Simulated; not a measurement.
## Run report: LiCa$_{3}$B$_{3}$N$_{6}$ (charge +1), single-point calculation

LiCa$_{3}$B$_{3}$N$_{6}$ (defect cell, 13 atoms in the cell, total charge +1), computed with DFT with PBE, PAW plane waves, spin-polarised.

The structure is a cell with a generated defect. Figures and captions count atoms from 1; the log counts them from 0 in places.

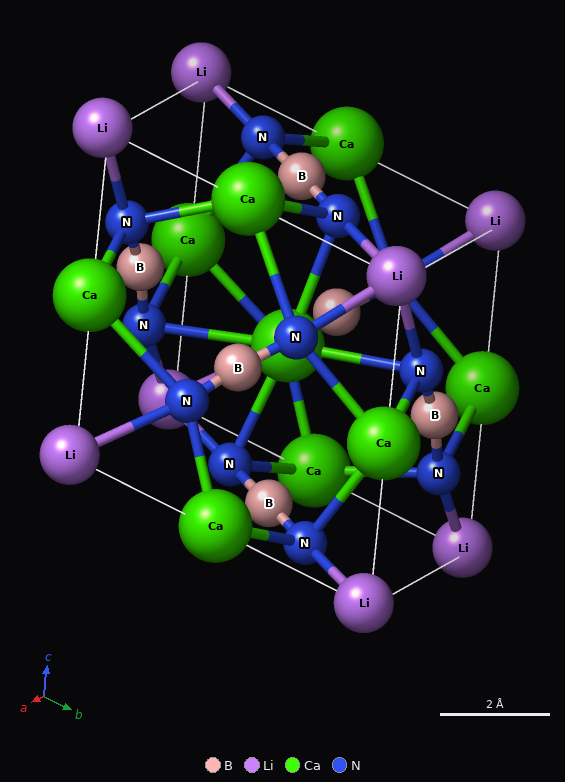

Figure 1. The structure (ball-and-stick view of the cell of the calculation, seen slightly off an axis).

### The input
```yaml
crystal:
  lattice:
    - [-3.538944, 3.501314, 3.455114]
    - [3.564177, -3.537042, 3.516074]
    - [3.534758, 3.532856, -3.490842]
  atoms:
    - { symbol: B, position: [0.00657, 0.498083, 0.506648] }
    - { symbol: B, position: [0.518482, 0.002727, 0.506619] }
    - { symbol: B, position: [0.50783, 0.491747, 0.004076] }
    - { symbol: Li, position: [0.002565, 0.98053, 0.004427] }
    - { symbol: Ca, position: [0.474738, 0.492168, 0.481334] }
    - { symbol: Ca, position: [0.98645, 0.98846, 0.4932] }
    - { symbol: Ca, position: [0.961739, 0.463316, 0.998912] }
    - { symbol: "N", position: [0.015905, 0.347332, 0.337605] }
    - { symbol: "N", position: [0.295397, 0.967139, 0.275366] }
    - { symbol: "N", position: [0.013691, 0.678917, 0.681739] }
    - { symbol: "N", position: [0.698395, 0.999484, 0.67256] }
    - { symbol: "N", position: [0.284141, 0.286811, 0.992187] }
    - { symbol: "N", position: [0.678974, 0.674146, 0.994433] }
kpoints:
  mp_grid: { grid: [4, 4, 4], shift: [0.5, 0.0, 0.0] }
magnetization:
  spin_polarized: true
scf:
  occupations: { method: cold, width: 0.1718 }
  lower_state_search: "off"
  max_iter: 200
hamiltonian:
  pseudopotentials: { kind: paw }
  xc: pbe
total_charge: 1
basis:
  ecutwfc: 420
  fft_grid_basis: typed
output:
  forces: true
  stress: true
  eigenvalues: true
  populations: true
  elf: true
  write_potential: true
  volumetric_format: npy
  dos:
    e_range: [-12, 8]
    de: 0.05
    projected: { site_lists: { B: [B], Ca: [Ca], Li: [Li], "N": ["N"] } }
checkpoint:
  read: saved_state
```

Hardware: 2 threads of an x86-64 CPU, shared host.

### Log
```
Warning: checkpoint.read: basis.xc_grid differs: saved 1, current 2 (points along each axis for each point of the dense box; where the key is left out runs that use forces, runs that use the stress, dielectric runs by a finite field, finite-displacement phonons, runs of phonons.displacement_patterns under a GGA or a meta-GGA, phonons by method: dfpt, dielectric runs by the response, runs on support functions, runs on PAW files under a meta-GGA or a hybrid on one, runs at kind: all_electron or under a hybrid on a GGA, runs under a text's formulas of a gradient, and runs on PAW files that evaluate rPW86 or Becke's exchange or LYP's correlation can take a finer level, which can go by the root key accuracy; a number is taken as typed: the saved number, typed, holds this deck to the state's level, where the deck is accepted there); the SCF iterates at this deck's level from the saved density; a trajectory continued from that state goes on on another energy surface; basis.xc_grid: 1, typed and accepted, keeps it on the saved one
Engine: dft, x86_64-unknown-linux-gnu
Pseudopotentials: kind: paw
Pseudopotential: B, paw, valence charge 3, recommended cutoff 420 eV (normal), B.paw
Pseudopotential: Li, paw, valence charge 3, recommended cutoff 420 eV (normal), Li.paw
Pseudopotential: Ca, paw, valence charge 10, recommended cutoff 420 eV (normal), Ca.paw
Pseudopotential: N, paw, valence charge 5, recommended cutoff 420 eV (normal), N.paw
Functional definition: PBE
  parameter kappa = 0.804
  parameter beta = 0.06672455060314922
  exchange = pbe_x(kappa = kappa, mu = beta*pi^2/3)
  correlation = pbe_c(beta = beta)
Crystal: 13 atoms, lattice volume = 174.047 Å³
Basis set: ecut = 420 eV, 3423 PW (Γ), exchange–correlation on 90×90×90 points (8 copies of the dense FFT grid, shifted against one another)
Bands: 49, of which v1, the nominal top of the filled ones, is band 36 counted from 1 (35 counted from 0)
Symmetry: 1 space group operations
Space group: P1 (ITA 1), of the structure as read, at distance tolerance 5.6e-5 Å
k-points: 32 of 64 (time reversal used)
Non-local potential: B, projectors of the file, l = 0: 2, l = 1: 2, l = 2: 1
Non-local potential: Li, projectors of the file, l = 0: 3, l = 1: 2, l = 2: 1
Non-local potential: Ca, projectors of the file, l = 0: 3, l = 1: 2, l = 2: 2
Non-local potential: N, projectors of the file, l = 0: 2, l = 1: 2, l = 2: 1
PAW form: soft (Blöchl's): semilocal exchange-correlation on the pseudo side does not see the compensation charge
PAW one-centre angular grid: B, 110 points (default); XC on 64 Gauss nodes
PAW one-centre angular grid: Li, 110 points (default); XC on 64 Gauss nodes
PAW one-centre angular grid: Ca, 110 points (default); XC on 64 Gauss nodes
PAW one-centre angular grid: N, 110 points (default); XC on 64 Gauss nodes
Initial density: read from a saved state, or passed on in memory by an earlier SCF of this step, an earlier step, the calling program or the single point that the run made first
Initial wavefunctions: pseudopotential atomic-orbital guess
Functional: x = pbe(κ = 0.804, μ = 0.2195149727645171), c = pbe(β = 0.06672455060314922)
iter 1 solved again at ethr=1.08e-5 eV; its pass at ethr=3.10e-3 eV (dr2=7.68e-3 eV) is discarded
SCF iter   1: F=—  HF=-8437.871705 eV  |F-HF|=—  |Δ(HF+E_count)|=         —  Δρ=6.97e-3 (↑5.12e-3 ↓6.97e-3)  dr2=7.49e-3  dr2_m=3.18e-2  M=1.036 μB ∫|m|=2.964 μB  β_m=0.30  ethr=1.08e-5  ⟨swp⟩=2.8  Hψ=22281  notcnv=0
preconditioner: auto → Kerker (q_TF=auto, 2.350 Å⁻¹)  [metal: Δε(μ)=0.099 eV  Ē_g=14.764 eV  σ=0.172 eV  W_gap=0.41  n_scr=42 (ndim 8)  ℏωp=22.3 eV  f_vac=0.050  D(μ)=1.89/eV (n_scr^D=12)]
spin=Collinear: Kerker preconditioning applied to the charge; magnetization (m = ρ↑ − ρ↓) channel mixes plain (no charge-response kernel on spin).
SCF iter   2: F=—  HF=-8438.090926 eV  |F-HF|=—  |Δ(HF+E_count)|=   2.19e-1  S|Δr|=    0.00e0  Δρ=4.90e-3 (↑3.59e-3 ↓4.90e-3)  dr2=3.62e-3  dr2_m=1.56e-2  M=1.038 μB ∫|m|=2.962 μB  β_m=0.65  ethr=1.06e-5  ⟨swp⟩=2.0  Hψ=4402  notcnv=0
SCF iter   3: F=—  HF=-8438.378768 eV  |F-HF|=—  |Δ(HF+E_count)|=   2.88e-1  S|Δr|=    0.00e0  Δρ=2.95e-4 (↑2.53e-4 ↓2.95e-4)  dr2=4.78e-4  dr2_m=2.42e-5  M=1.037 μB ∫|m|=2.963 μB  β_m=0.57  ethr=5.10e-6  ⟨swp⟩=3.0  Hψ=6885  notcnv=0
SCF iter   4: F=—  HF=-8438.379254 eV  |F-HF|=—  |Δ(HF+E_count)|=   4.86e-4  S|Δr|=    0.00e0  Δρ=1.08e-4 (↑6.99e-5 ↓1.08e-4)  dr2=6.48e-5  dr2_m=4.82e-6  M=1.038 μB ∫|m|=2.963 μB  β_m=0.69  ethr=6.73e-7  ⟨swp⟩=2.0  Hψ=4091  notcnv=0
SCF iter   5: F=—  HF=-8438.379429 eV  |F-HF|=—  |Δ(HF+E_count)|=   1.74e-4  S|Δr|=    0.00e0  Δρ=6.34e-5 (↑4.86e-5 ↓6.34e-5)  dr2=4.09e-5  dr2_m=1.83e-6  M=1.037 μB ∫|m|=2.964 μB  β_m=0.85  ethr=9.13e-8  ⟨swp⟩=2.0  Hψ=4896  notcnv=0
SCF iter   6: F=—  HF=-8438.379456 eV  |F-HF|=—  |Δ(HF+E_count)|=   2.76e-5  S|Δr|=    0.00e0  Δρ=4.32e-5 (↑3.66e-5 ↓4.32e-5)  dr2=2.24e-5  dr2_m=1.69e-7  M=1.038 μB ∫|m|=2.964 μB  β_m=0.81  ethr=5.76e-8  ⟨swp⟩=2.0  Hψ=4361  notcnv=0
SCF iter   7: F=—  HF=-8438.379457 eV  |F-HF|=—  |Δ(HF+E_count)|=   8.06e-7  S|Δr|=    0.00e0  Δρ=1.82e-5 (↑1.82e-5 ↓1.82e-5)  dr2=4.70e-6  dr2_m=8.27e-8  M=1.037 μB ∫|m|=2.964 μB  β_m=0.86  ethr=3.16e-8  ⟨swp⟩=2.0  Hψ=4352  notcnv=0
SCF iter   8: F=—  HF=-8438.379460 eV  |F-HF|=—  |Δ(HF+E_count)|=   2.67e-6  S|Δr|=    0.00e0  Δρ=1.50e-5 (↑1.50e-5 ↓1.26e-5)  dr2=1.20e-6  dr2_m=9.59e-8  M=1.037 μB ∫|m|=2.964 μB  β_m=0.85  ethr=6.63e-9  ⟨swp⟩=2.0  Hψ=4319  notcnv=0
SCF iter   9: F=—  HF=-8438.379460 eV  |F-HF|=—  |Δ(HF+E_count)|=   7.68e-7  S|Δr|=    0.00e0  Δρ=7.85e-6 (↑5.57e-6 ↓7.85e-6)  dr2=2.63e-7  dr2_m=3.19e-8  M=1.037 μB ∫|m|=2.964 μB  β_m=0.92  ethr=1.69e-9  ⟨swp⟩=2.0  Hψ=4407  notcnv=0
SCF iter  10: F=—  HF=-8438.379460 eV  |F-HF|=—  |Δ(HF+E_count)|=   1.61e-7  S|Δr|=    0.00e0  Δρ=5.42e-6 (↑5.42e-6 ↓3.88e-6)  dr2=1.62e-7  dr2_m=7.28e-9  M=1.037 μB ∫|m|=2.964 μB  β_m=0.80  ethr=1.41e-10  ⟨swp⟩=12.5  Hψ=21195  notcnv=0
SCF iter  11: F=-8438.379460 eV  HF=-8438.379460 eV  |F-HF|=1.85e-9  |Δ(HF+E_count)|=  6.22e-10  S|Δr|=    0.00e0  Δρ=1.56e-6 (↑1.04e-6 ↓1.56e-6)  dr2=1.42e-8  dr2_m=1.17e-9  M=1.037 μB ∫|m|=2.964 μB  ethr=1.41e-10  ⟨swp⟩=8.3  Hψ=16872  notcnv=0
SCF 1 converged in 11 iterations: F = -8438.379460 eV  dr2 = 1.42e-8
  greatest PAW one-centre occupation: 1.000 electrons in one spin orbital (limit 2), on the Li atom at site 3 (counted from 0), in its partial waves of l = 0
```

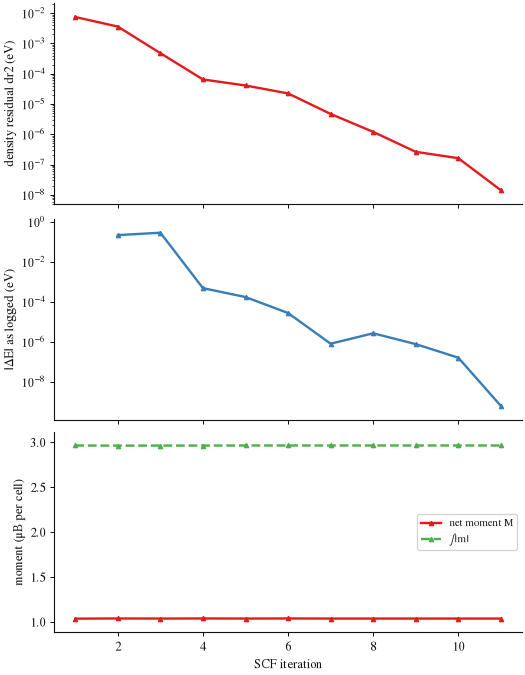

Figure 2. Convergence of the self-consistent field: density residual dr2, size of the energy change and magnetic moment against the SCF iteration. The residual falls at every step. The net moment stays at 1.0 μB per cell.

```
this state was not tested for a lower state beside it, because cold or Methfessel-Paxton smearing, or corrected tetrahedra, fill the levels in a way that the test cannot read (fill_not_monotonic; see scf.lower_state_search)
SCF converged after 11 iterations
Magnetization: 1.0371 μB (36.0186 up, 34.9814 down)
Absolute magnetization: 2.9667 μB (∫|ρ↑−ρ↓|, with the PAW one-centre terms)
Spin contamination: 0.8452 ħ² per cell (⟨S²⟩ above its minimum at these occupations)
Per-site moments (μB) at R_I (Å): [(-0.008804279346710079, 0.4834193376246777), (-0.01022968415865976, 0.5072046713164591), (0.013453050563503436, 0.5234124867711224), (-0.0015622747242896265, 0.8389694695311511), (0.0152999685400867, 0.9641356085006164), (0.014460270347374833, 0.9710170547099353), (-0.014952864613607886, 0.971451412687064), (0.13211132891133856, 0.4834193376246777), (0.33361582362977, 0.611722589976296), (0.22643197301194343, 0.5111747958382034), (0.07799368256578869, 0.5072046713164591), (-0.2816761439312768, 0.6004052094302866), (-0.09485639668182143, 0.5234124867711224)]
Free energy (F): -8438.379460 eV
Harris-Foulkes:  -8438.379460 eV  (|F-HF|=1.85e-9)
Internal energy: -8438.393334 eV  (E = F + TS)
E sigma→0 (E₀):  -8438.384085 eV
Entropy (-TS):   0.013874 eV (1.067 meV/atom)
Fermi energy:    4.861406 eV
Step filling:    the computed levels leave a gap of 0.0226 eV = 0.1 smearing widths at the electron count; against every level under it full and every level over it empty, smearing changes F+E_penalty+E_count by -0.315 meV and its σ→0 estimate by -4.939 meV
--- Per-component energies (eV) ---
  E_band       = -576.189853
  E_kinetic    = 1780.406135
  E_local      = -4049.499942  (includes V_loc(G=0)·N_el)
  E_nonlocal   = 478.427237
  E_hartree    = 1316.709081
  E_xc         = -871.585271
  E_vxc        = -1088.525788  (∫ρ·V_xc dr)
  E_paw        = -3596.881877  (= ΣΔE_a)
  E_vpaw       = -330.415239  (= ΣTr[D̂ρ^β])
  E_aug_tail   = 0.000566  (compensation charges beyond the density's cutoff)
  E_ewald      = -3495.969263
  E_smearing   = 0.013874  (= −TS)
  E_closure    = -0.000000  (closes the sum)
  E_deformation_potential = 14.531087  (in the stress; not in F)
  Σ components = -8438.379460   (vs F -8438.379460, Δ=0.00e0)
--- Forces (eV/Å), atoms counted from 1 ---
  atom   1  B      5.87533110     0.28132872    -0.79806297
  atom   2  B     -0.83808766    -9.29389952    -0.59992134
  atom   3  B      0.02149258    -0.72964397    -6.11007907
  atom   4  Li    -0.30693150    -0.34646471     0.01267267
  atom   5  Ca     0.08059361     0.73328832     0.22729769
  atom   6  Ca    -0.06513469     0.23549337     0.35704025
  atom   7  Ca    -0.17200944    -0.04044978     0.82897583
  atom   8  N    -13.71503393     0.34438660     0.56726250
  atom   9  N      1.47015354     3.32424827    -0.13831798
  atom  10  N      8.11411469    -0.65456116    -0.70242454
  atom  11  N     -0.33951977     5.55063630    -0.05288150
  atom  12  N      0.21054678     0.25350319     3.42860437
  atom  13  N     -0.33559450     0.34223472     2.97996672
  max |Σ_I F_I| component: 1.33e-4 eV/Å
--- Stress (GPa, compression-positive) ---
       30.841437      -1.116377      -2.590335
       -1.116373      10.153536       1.831026
       -2.590336       1.831023       7.571974
  P = ⅓ Tr σ = 16.1890 GPa (161.890 kbar)
--- Band table (eV; the first three rows and the last of 64) ---
  k-point 0 ↑: bands = ["-37.9080", "-33.9704", "-33.8660", "-33.5982", "-15.2461", "-15.1854", "-15.0897", "-15.0319", "-14.9369", "-14.8599", "-14.7478", "-14.7271", "-14.6047", "-10.0441", "-9.6071", "-9.2935", "-9.1894", "-8.5684", "-7.9916", "0.1345", "1.1032", "1.2714", "1.4813", "1.6412", "1.7276", "1.8506", "2.0969", "2.2066", "2.5321", "2.7315", "2.8815", "3.2977", "3.4801", "3.5304", "4.1543", "4.3045", "5.0886", "8.1693", "9.2011", "9.3197", "10.4659", "10.6210", "10.8474", "11.1446", "11.2362", "11.6101", "11.8531", "11.8886", "12.0625"]
  k-point 1 ↑: bands = ["-37.9080", "-33.9702", "-33.8659", "-33.5986", "-15.2435", "-15.1629", "-15.0759", "-14.9991", "-14.9506", "-14.8543", "-14.7841", "-14.7518", "-14.6276", "-9.9655", "-9.5667", "-9.3300", "-9.1457", "-8.6134", "-8.0476", "0.4421", "0.9471", "1.0199", "1.3066", "1.4396", "1.6854", "1.7989", "2.0257", "2.2543", "2.4363", "2.6274", "2.8303", "3.6027", "3.7240", "3.8656", "4.1749", "4.4609", "5.0348", "8.7205", "9.0619", "9.6626", "10.0353", "10.4071", "10.6275", "10.9631", "11.1872", "11.4447", "11.7895", "11.8728", "12.0633"]
  k-point 2 ↑: bands = ["-37.9080", "-33.9701", "-33.8658", "-33.5988", "-15.2443", "-15.1637", "-15.0578", "-14.9829", "-14.9536", "-14.8401", "-14.7955", "-14.7809", "-14.6392", "-9.9155", "-9.5585", "-9.3651", "-9.1329", "-8.6176", "-8.0665", "0.5677", "0.8744", "1.0403", "1.1659", "1.2872", "1.7261", "1.7628", "1.9516", "2.1798", "2.5439", "2.6752", "2.7806", "3.6315", "3.7760", "4.0287", "4.2017", "4.5533", "5.0334", "8.7146", "9.2169", "9.6513", "10.1479", "10.4979", "10.6792", "10.7170", "10.9648", "11.4596", "11.7125", "11.8603", "12.0819"]
  k-point 31 ↓: bands = ["-37.9107", "-33.9517", "-33.8482", "-33.6168", "-15.2159", "-15.1709", "-15.0363", "-14.9878", "-14.9303", "-14.8307", "-14.8115", "-14.7620", "-14.6361", "-9.5355", "-9.3640", "-9.2820", "-8.7641", "-8.6748", "-7.8385", "0.4070", "1.0196", "1.1554", "1.3847", "1.4924", "1.9042", "2.0630", "2.1724", "2.3871", "2.4774", "2.6874", "2.8567", "3.6064", "3.9446", "4.3786", "4.6015", "5.2648", "5.4920", "8.9793", "9.2679", "9.6488", "9.8837", "10.3842", "10.4538", "10.5746", "10.7888", "11.4958", "12.0225", "12.1247", "12.2301"]
--- Löwdin populations: 13 sites ---
  site symbol       q [e]    m [muB]
     0      B      2.9867    -0.0845
     1      B      2.9830    -0.0766
     2      B      3.0022     0.0921
     3     Li      2.3151    -0.0024
     4     Ca      8.2198     0.0065
     5     Ca      8.2206     0.0056
     6     Ca      8.2200    -0.0076
     7      N      5.7369     0.4162
     8      N      5.6753     0.6931
     9      N      5.6113     0.6323
    10      N      5.7453     0.2261
    11      N      5.7104    -0.6086
    12      N      5.7016    -0.2660
  spilling = 0.012278 (of n_electrons = 71.000000)
```

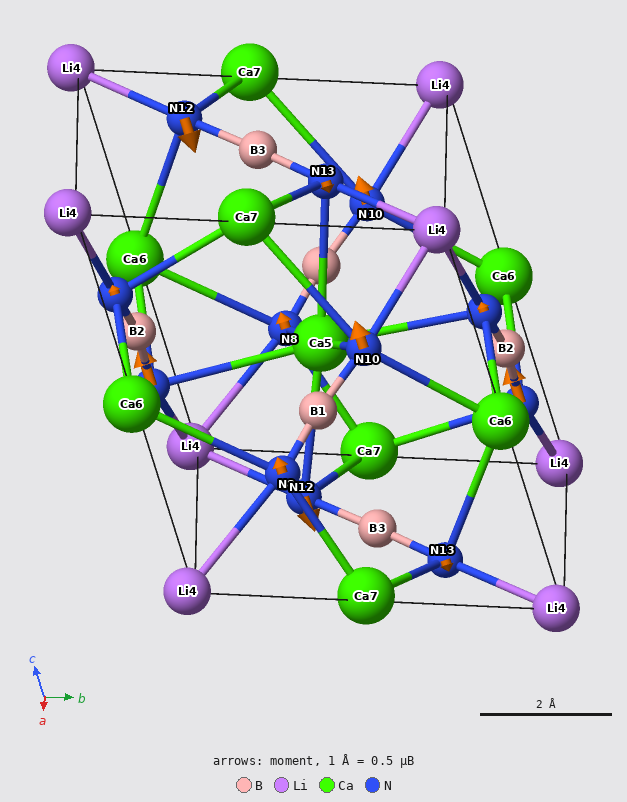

Figure 3. Magnetic moments of the sites as orange arrows (ball-and-stick view of the cell of the calculation, seen at an oblique angle; atoms are numbered from 1 in the order of the input); small moments hardly show. The run is collinear, so the axis drawn is arbitrary. Site moments: N9 (0.33 μB); N12 (−0.28 μB); N10 (0.23 μB); N8 (0.13 μB); N13 (−0.09 μB); N11 (0.08 μB). They are counted near the atoms and needn't add up to the moment of the cell.

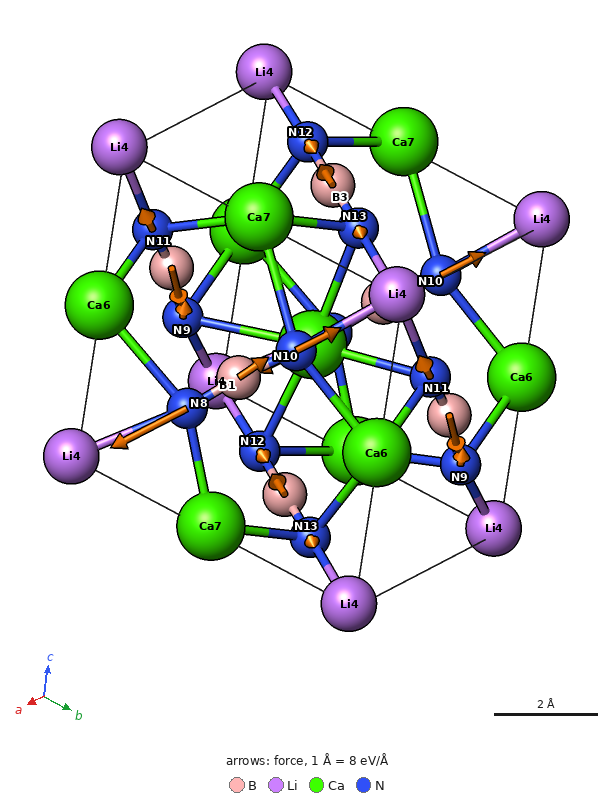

Figure 4. Forces on the atoms as orange arrows (ball-and-stick view of the cell of the calculation, seen slightly off an axis; atoms are numbered from 1 in the order of the input); the smallest are left out. The largest act on N8 (13.73 eV/Å); B2 (9.35 eV/Å); N10 (8.17 eV/Å); B3 (6.15 eV/Å), among others. The geometry is not a stationary point of this energy.

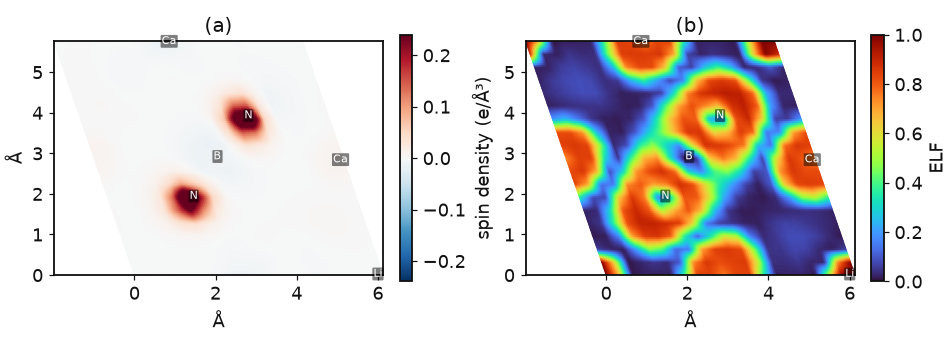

Figure 5. (a) spin density; (b) electron localisation function on the plane of lattice vectors 2 and 3 of the input at fractional height 0.986 along vector 1, interpolated from points about 0.3 Å apart. The plane passes within 0.2 Å of B, Li, Ca and N sites. The fields are smooth PAW fields, not the true ones close to the nuclei.

### Results in brief

```json
{"quantity": "outcome", "value": "converged"}
{"quantity": "electrons treated", "value": "71"}
{"quantity": "free energy", "value": "−8438.3795 eV"}
{"quantity": "Fermi energy", "value": "4.861 eV"}
{"quantity": "net moment of the cell", "value": "1.04 μB"}
{"quantity": "integrated absolute moment", "value": "2.97 μB"}
{"quantity": "pressure", "value": "16.19 GPa"}
{"quantity": "largest force (length of the vector)", "value": "13.731 eV/Å"}
{"quantity": "wall time", "value": "36 s (CPU time 78 s)"}
{"quantity": "peak memory", "value": "0.75 GiB"}
```

### Notes

Warnings of the run: the state was not tested for a lower one.
